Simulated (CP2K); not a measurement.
# Core excitations of silacyclobutane, part 2 of 2

Where do the core excitations of silacyclobutane lie (C K edge), and which settings decide that?

CP2K 2026.2; core excitations of silacyclobutane by linear-response TDDFT with core-valence separation.

So far. Step 2 (Relaxing the start structure): The optimisation converged. Bond lengths (Å): C1–C2 1.567, C1–C4 1.566, C2–Si3 1.890, Si3–C4 1.891, C–H 1.096 to 1.100, Si–H 1.495. Step 4 (GW2X correction, C K edge): Against PBEh(45%) in aug-pc-1, the leading lines move by +5.53 eV (C1, to 289.30) and +5.33 eV (C2, to 288.31).

**5. Another functional, C K edge**

Level of this step: core excitations by linear-response TDDFT with core-valence separation, all-electron GAPW, PBEh(60%) (CP2K).

Changed: functional from PBEh(45%) to PBEh(60%).

The input, run.inp:

```
&GLOBAL
  PROJECT mol
  RUN_TYPE ENERGY
  PRINT_LEVEL LOW
  PREFERRED_DIAG_LIBRARY SCALAPACK
&END GLOBAL
&FORCE_EVAL
  &DFT
    BASIS_SET_FILE_NAME EMSL_BASIS_SETS
    POTENTIAL_FILE_NAME POTENTIAL
    AUTO_BASIS RI_XAS MEDIUM
    CHARGE 0
    &MGRID
      CUTOFF 300
      REL_CUTOFF 50
      NGRIDS 5
    &END MGRID
    &QS
      METHOD GAPW
    &END QS
    &POISSON
      PERIODIC NONE
      PSOLVER WAVELET
    &END POISSON
    &SCF
      SCF_GUESS ATOMIC
      EPS_SCF 1.0E-07
      MAX_SCF 60
    &END SCF
    &XC
      &XC_FUNCTIONAL
        &HYB_GGA_XC_PBEH
          _BETA 0.60
        &END HYB_GGA_XC_PBEH
      &END XC_FUNCTIONAL
      &HF
        FRACTION 0.6
        &MEMORY
          MAX_MEMORY 3600
        &END MEMORY
      &END HF
    &END XC
    &XAS_TDP
      &DONOR_STATES
        DEFINE_EXCITED BY_INDEX
        ATOM_LIST 1 2
        STATE_TYPES 1s 1s
        N_SEARCH 8
        LOCALIZE
      &END DONOR_STATES
      TAMM_DANCOFF T
      N_EXCITED 30
      GRID C 150 200
      &KERNEL
        RI_REGION 3
        &XC_FUNCTIONAL
          &HYB_GGA_XC_PBEH
            _BETA 0.60
          &END HYB_GGA_XC_PBEH
        &END XC_FUNCTIONAL
        &EXACT_EXCHANGE
          FRACTION 0.6
        &END EXACT_EXCHANGE
      &END KERNEL
    &END XAS_TDP
    &LOCALIZE
    &END LOCALIZE
  &END DFT
  &SUBSYS
    &CELL
      ABC 12 12 12
      PERIODIC NONE
    &END CELL
    &TOPOLOGY
      &CENTER_COORDINATES
      &END CENTER_COORDINATES
    &END TOPOLOGY
    &COORD
      C     0.668959    0.222383    0.825504
      C     0.859634   -0.797118   -0.348889
      Si   -0.946986   -0.447933   -0.781874
      C    -0.544715    1.055973    0.291118
      H     1.562697    0.817532    1.063350
      H     0.380382   -0.312495    1.741529
      H     1.541369   -0.395443   -1.112000
      H     1.201625   -1.800299   -0.071629
      H    -1.899158   -1.396732   -0.126742
      H    -1.374135   -0.280691   -2.206436
      H    -0.202363    1.904758   -0.317793
      H    -1.247309    1.430067    1.043863
    &END COORD
    &KIND C
      BASIS_SET aug-pc-1
      POTENTIAL ALL
    &END KIND
    &KIND Si
      BASIS_SET aug-pc-1
      POTENTIAL ALL
    &END KIND
    &KIND H
      BASIS_SET aug-pc-1
      POTENTIAL ALL
    &END KIND
  &END SUBSYS
&END FORCE_EVAL
```

On the command line:

```
OMP_NUM_THREADS=2 cp2k.psmp -i run.inp -o run.out
```

Numbers of over 12 decimals in the logs are rounded to 6 here.

The program printed:

```text
 [... SCF ...]
 Total energy:                                              -408.392480
 [...]
  # Start of calculations for donor state of type 1s for atom   1 of kind C
    The following localized MO(s) have been associated with the donor state(s)
    based on the overlap with the components of a minimal STO basis:
                                             Spin   MO index     overlap(sum)
                                                1          2          0.99513
[...]
Mulliken population analysis retricted to the associated MO(s) yields:
                                                  Spin  MO index     charge
                                                     1         4      0.996
    Calculations done:
    First singlet XAS excitation energy (eV):                287.628323
  !===========================================================================!
  !     End of TDDFPT driven X-rays absorption spectroscopy calculations      !
  !===========================================================================!
 ENERGY| Total FORCE_EVAL ( QS ) energy [hartree]           -408.392480
```

Wall time 61 s (2 threads of Arm Neoverse V1, shared host); peak memory 1.6 GiB; 1.8 min of CPU time.

Against PBEh(45%) in aug-pc-1, the leading lines move by +4.75 eV (C1, to 288.52) and +4.65 eV (C2, to 287.63); the strength of C1's goes from 0.0067 to 0.0121.

**6. Another basis, C K edge**

Changed: basis from aug-pc-1 to pc-1.

The input, run.inp:

```
&GLOBAL
  PROJECT mol
  RUN_TYPE ENERGY
  PRINT_LEVEL LOW
  PREFERRED_DIAG_LIBRARY SCALAPACK
&END GLOBAL
&FORCE_EVAL
  &DFT
    BASIS_SET_FILE_NAME EMSL_BASIS_SETS
    POTENTIAL_FILE_NAME POTENTIAL
    AUTO_BASIS RI_XAS MEDIUM
    CHARGE 0
    &MGRID
      CUTOFF 300
      REL_CUTOFF 50
      NGRIDS 5
    &END MGRID
    &QS
      METHOD GAPW
    &END QS
    &POISSON
      PERIODIC NONE
      PSOLVER WAVELET
    &END POISSON
    &SCF
      SCF_GUESS ATOMIC
      EPS_SCF 1.0E-07
      MAX_SCF 60
    &END SCF
    &XC
      &XC_FUNCTIONAL
        &HYB_GGA_XC_PBEH
          _BETA 0.45
        &END HYB_GGA_XC_PBEH
      &END XC_FUNCTIONAL
      &HF
        FRACTION 0.45
        &MEMORY
          MAX_MEMORY 3600
        &END MEMORY
      &END HF
    &END XC
    &XAS_TDP
      &DONOR_STATES
        DEFINE_EXCITED BY_INDEX
        ATOM_LIST 1 2
        STATE_TYPES 1s 1s
        N_SEARCH 8
        LOCALIZE
      &END DONOR_STATES
      TAMM_DANCOFF T
      N_EXCITED 30
      GRID C 150 200
      &KERNEL
        RI_REGION 3
        &XC_FUNCTIONAL
          &HYB_GGA_XC_PBEH
            _BETA 0.45
          &END HYB_GGA_XC_PBEH
        &END XC_FUNCTIONAL
        &EXACT_EXCHANGE
          FRACTION 0.45
        &END EXACT_EXCHANGE
      &END KERNEL
    &END XAS_TDP
    &LOCALIZE
    &END LOCALIZE
  &END DFT
  &SUBSYS
    &CELL
      ABC 12 12 12
      PERIODIC NONE
    &END CELL
    &TOPOLOGY
      &CENTER_COORDINATES
      &END CENTER_COORDINATES
    &END TOPOLOGY
    &COORD
      C     0.668959    0.222383    0.825504
      C     0.859634   -0.797118   -0.348889
      Si   -0.946986   -0.447933   -0.781874
      C    -0.544715    1.055973    0.291118
      H     1.562697    0.817532    1.063350
      H     0.380382   -0.312495    1.741529
      H     1.541369   -0.395443   -1.112000
      H     1.201625   -1.800299   -0.071629
      H    -1.899158   -1.396732   -0.126742
      H    -1.374135   -0.280691   -2.206436
      H    -0.202363    1.904758   -0.317793
      H    -1.247309    1.430067    1.043863
    &END COORD
    &KIND C
      BASIS_SET pc-1
      POTENTIAL ALL
    &END KIND
    &KIND Si
      BASIS_SET pc-1
      POTENTIAL ALL
    &END KIND
    &KIND H
      BASIS_SET pc-1
      POTENTIAL ALL
    &END KIND
  &END SUBSYS
&END FORCE_EVAL
```

The program printed:

```text
 [... SCF ...]
 Total energy:                                              -408.349643
 [...]
  # Start of calculations for donor state of type 1s for atom   1 of kind C
    The following localized MO(s) have been associated with the donor state(s)
    based on the overlap with the components of a minimal STO basis:
                                             Spin   MO index     overlap(sum)
                                                1          2          0.99831
[...]
Mulliken population analysis retricted to the associated MO(s) yields:
                                                  Spin  MO index     charge
                                                     1         4      0.999
    Calculations done:
    First singlet XAS excitation energy (eV):                283.119190
  !===========================================================================!
  !     End of TDDFPT driven X-rays absorption spectroscopy calculations      !
  !===========================================================================!
 ENERGY| Total FORCE_EVAL ( QS ) energy [hartree]           -408.349643
```

Run time: 38 s. Hardware: 2 threads; peak memory 1.1 GiB; 60 s of CPU time.

Against PBEh(45%) in aug-pc-1, the leading lines move by +0.48 eV (C1, to 284.25) and +0.14 eV (C2, to 283.12); the strength of C1's goes from 0.0067 to 0.0150. The next line of C1 over the strength cut lies 0.14 eV higher, against 0.26.

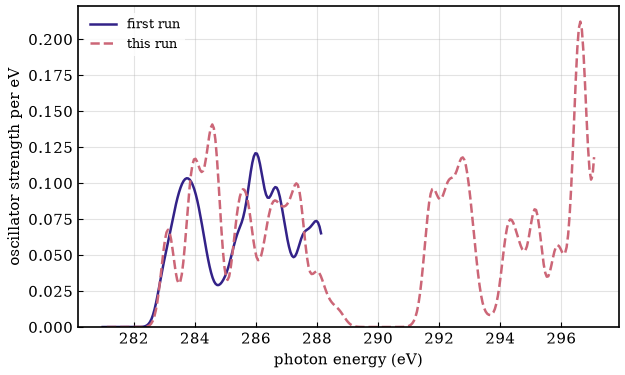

This run beside the first.

**7. Full TDDFT, C K edge**

Changed: the Tamm–Dancoff approximation dropped. The orbitals of the earlier run with this functional and basis are copied in, so most of the SCF is skipped.

The input, run.inp:

```
&GLOBAL
  PROJECT mol
  RUN_TYPE ENERGY
  PRINT_LEVEL LOW
  PREFERRED_DIAG_LIBRARY SCALAPACK
&END GLOBAL
&FORCE_EVAL
  &DFT
    BASIS_SET_FILE_NAME EMSL_BASIS_SETS
    POTENTIAL_FILE_NAME POTENTIAL
    AUTO_BASIS RI_XAS MEDIUM
    CHARGE 0
    &MGRID
      CUTOFF 300
      REL_CUTOFF 50
      NGRIDS 5
    &END MGRID
    &QS
      METHOD GAPW
    &END QS
    &POISSON
      PERIODIC NONE
      PSOLVER WAVELET
    &END POISSON
    &SCF
      SCF_GUESS RESTART
      EPS_SCF 1.0E-07
      MAX_SCF 60
    &END SCF
    &XC
      &XC_FUNCTIONAL
        &HYB_GGA_XC_PBEH
          _BETA 0.45
        &END HYB_GGA_XC_PBEH
      &END XC_FUNCTIONAL
      &HF
        FRACTION 0.45
        &MEMORY
          MAX_MEMORY 3600
        &END MEMORY
      &END HF
    &END XC
    &XAS_TDP
      &DONOR_STATES
        DEFINE_EXCITED BY_INDEX
        ATOM_LIST 1 2
        STATE_TYPES 1s 1s
        N_SEARCH 8
        LOCALIZE
      &END DONOR_STATES
      TAMM_DANCOFF F
      N_EXCITED 30
      GRID C 150 200
      &KERNEL
        RI_REGION 3
        &XC_FUNCTIONAL
          &HYB_GGA_XC_PBEH
            _BETA 0.45
          &END HYB_GGA_XC_PBEH
        &END XC_FUNCTIONAL
        &EXACT_EXCHANGE
          FRACTION 0.45
        &END EXACT_EXCHANGE
      &END KERNEL
    &END XAS_TDP
    &LOCALIZE
    &END LOCALIZE
  &END DFT
  &SUBSYS
    &CELL
      ABC 12 12 12
      PERIODIC NONE
    &END CELL
    &TOPOLOGY
      &CENTER_COORDINATES
      &END CENTER_COORDINATES
    &END TOPOLOGY
    &COORD
      C     0.668959    0.222383    0.825504
      C     0.859634   -0.797118   -0.348889
      Si   -0.946986   -0.447933   -0.781874
      C    -0.544715    1.055973    0.291118
      H     1.562697    0.817532    1.063350
      H     0.380382   -0.312495    1.741529
      H     1.541369   -0.395443   -1.112000
      H     1.201625   -1.800299   -0.071629
      H    -1.899158   -1.396732   -0.126742
      H    -1.374135   -0.280691   -2.206436
      H    -0.202363    1.904758   -0.317793
      H    -1.247309    1.430067    1.043863
    &END COORD
    &KIND C
      BASIS_SET aug-pc-1
      POTENTIAL ALL
    &END KIND
    &KIND Si
      BASIS_SET aug-pc-1
      POTENTIAL ALL
    &END KIND
    &KIND H
      BASIS_SET aug-pc-1
      POTENTIAL ALL
    &END KIND
  &END SUBSYS
&END FORCE_EVAL
```

The program printed:

```text
 [... SCF ...]
 Total energy:                                              -408.357970
 [...]
  # Start of calculations for donor state of type 1s for atom   1 of kind C
    The following localized MO(s) have been associated with the donor state(s)
    based on the overlap with the components of a minimal STO basis:
                                             Spin   MO index     overlap(sum)
                                                1          2          0.99449
[...]
Mulliken population analysis retricted to the associated MO(s) yields:
                                                  Spin  MO index     charge
                                                     1         4      0.996
    Calculations done:
    First singlet XAS excitation energy (eV):                282.974457
  !===========================================================================!
  !     End of TDDFPT driven X-rays absorption spectroscopy calculations      !
  !===========================================================================!
 ENERGY| Total FORCE_EVAL ( QS ) energy [hartree]           -408.357970
```

Wall time 26 s (2 threads); peak memory 1.6 GiB; 44 s of CPU time.

Against PBEh(45%) in aug-pc-1, the leading lines move by 0.00 eV (C1, to 283.77) and -0.01 eV (C2, to 282.97).

**8. The C K edge level by level**

| level | exact exchange (%) | C1 (eV) | C2 (eV) |
| --- | --- | --- | --- |
| PBEh(45%) | 45 | 283.77 | 282.98 |
| PBEh(60%) | 60 | 288.52 | 287.63 |
| PBEh(45%) + GW2X | 45 | 289.30 | 288.31 |

Leading lines.

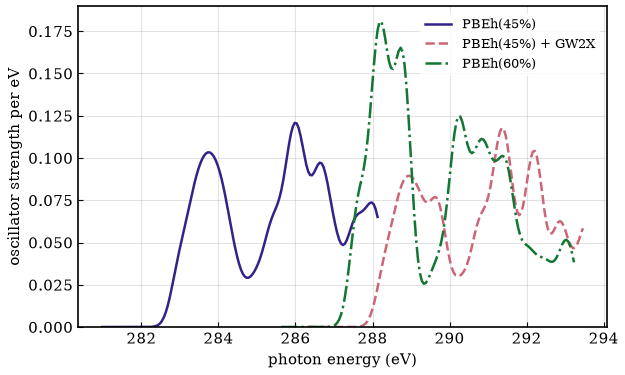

The spectrum at each level.

**9. Summary of results**

```yaml
c_1s_ionisation_energy_pbeh_45_gw2x: C1 291.33 and C2 290.51 eV
c_k_edge_leading_lines_pbeh_45_gw2x: C1 289.30 eV and C2 288.31 eV
```

In words: At the C K edge the leading line of C1 moves from 283.8 eV (PBEh(45%)) to 288.5 eV (PBEh(60%)); with GW2X it lies at 289.3 eV (PBEh(45%)). At PBEh(45%) + GW2X the leading lines run from C2 (bonded to C, Si and 2 H) to C1 (bonded to 2 C and 2 H) over 0.99 eV. Lines are vertical, at one geometry, with no vibrational structure. GW2X ionisation energies and lines can be off by 1 to 2 eV either way, and a good line position may hide errors that cancel. These values hold no scalar relativity, about 0.1 eV for C 1s. Rydberg lines, and the discretised continuum above threshold, depend on the basis and the box.

[Banner, clock and machine lines of the logs are left out without a mark of their own.]

[Logs are printed without paths, hosts, clocks, repeated set-up lines and the standing remarks that a program may print on its own settings, such as how far it seeks lower states.]

[Hosts, paths, dates, database ids (printed as entryN), source tags and the programs' standing remarks are cut or masked in the printed files.]
